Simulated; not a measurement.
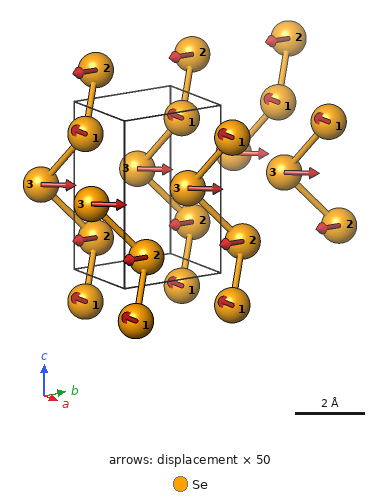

This is a relaxation of crystalline Se (built on the trigonal type) (coarse preliminary run). The starting structure is drawn; red arrows show the displacements (the part carried along by the change of the cell is left out), 50 times their true length.

A ball-and-stick model of the cell of the calculation, repeated 1 × 2 × 1 with one cell outlined, seen slightly off an axis.

These are results of DFT PBE, scalar-relativistic, plane waves, PAW, not measurements. Settings: plane-wave cutoff 600 eV; k-point mesh 6 × 6 × 4; occupations gaussian; smearing width 0.05 eV; no spin polarisation; cell and atoms relaxed; force threshold 0.03 eV/Å; at most 60 steps.

**Describe the change and its energy.**

The largest moves relative to the cell, 0.021 Å, are those of Se1, Se2 and Se3. Se3 goes along [1 1 0]. Cell: a = b 4.366 → 4.483 Å (+2.7 %), c 4.954 → 5.067 Å (+2.3 %). Volume +7.8 %. Near-neighbour distances that change, for instance: Se1–Se2 2.373 → 2.406 Å. The space group stays P3_121 (No. 152). Over 2 accepted moves (3 points after the start) the energy falls by 37.8 meV per cell of the calculation. Largest force component: 0.4 eV/Å at the start, 0.014 eV/Å at the end. Pressure: 2.78 GPa at the start and −0.06 GPa at the end. The SCF was repeated once at an unchanged geometry on a basis and grid sized afresh for the cell, which shifted the energy by 0.1 meV per cell of the calculation at most. The run took about 19 core-seconds on a shared host.
